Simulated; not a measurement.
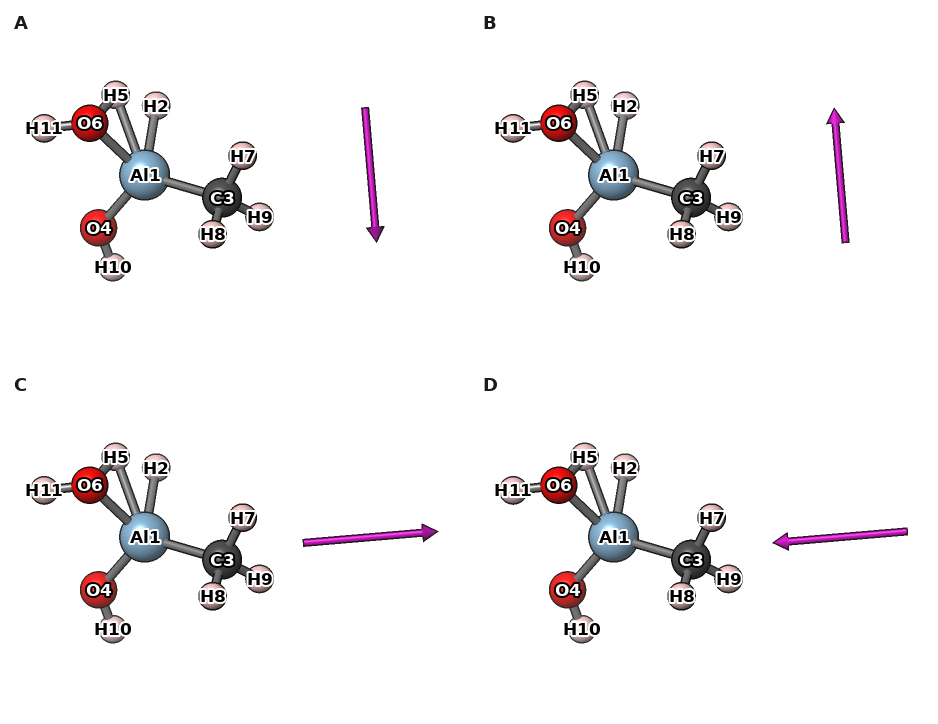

The same molecule four times, each with an arrow. Geometry: start. Level of theory: RKS PBE0-D4/def2-SVP.

### Which arrow points along the dipole moment, from the negative to the positive end?

D. The dipole moment is 0.95 D; it points from the side of H9 to the side of H11 (the outermost atoms at the two ends).

Time and hardware: a run of the PBE0-D4/def2-SVP calculation behind this (11 atoms in its input) took 49 s of wall time on 4 threads of Arm Neoverse V1. The host was shared, and the program was a development build.
